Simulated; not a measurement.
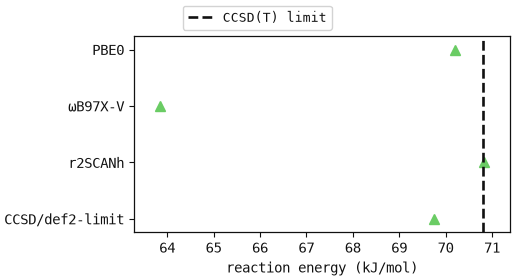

Electronic reaction energy of C₂H₆AlBr (C[CH2][AlH][Br]) + CH₅BO (CBO) → C₃H₉BO (CBOCC) + AlH₂Br ([AlH2][Br]) (SMILES in brackets) at several levels (functionals in def2-TZVPP unless a basis is named), isolated molecules at PBE0-D4 triple-zeta geometries, minima by their frequencies, no zero-point or thermal terms. The line is frozen-core CCSD(T) at the basis limit (MP2 extrapolated from triple and quadruple zeta, plus CCSD(T) less MP2 in a smaller set). No dispersion term is added to PBE0 and r2SCANh.

Q: Which level comes closest to the line (CCSD(T) limit), and which misses most?

A: Closest r2SCANh (70.8 kJ/mol), against 70.8 kJ/mol; farthest ωB97X-V (63.8 kJ/mol).

Q: Give the values.

A:
```csv
level,kJ/mol,less CCSD(T) limit
PBE0,70.2,−0.6
ωB97X-V,63.8,−7.0
r2SCANh,70.8,0.0
CCSD/def2-limit,69.7,−1.1
CCSD(T) limit,70.8,0.0
```

Known limits of this run: no scalar relativity up to krypton; outer-core shells are correlated without core-valence functions, which makes the correlated values less sure; one conformer of each flexible molecule.
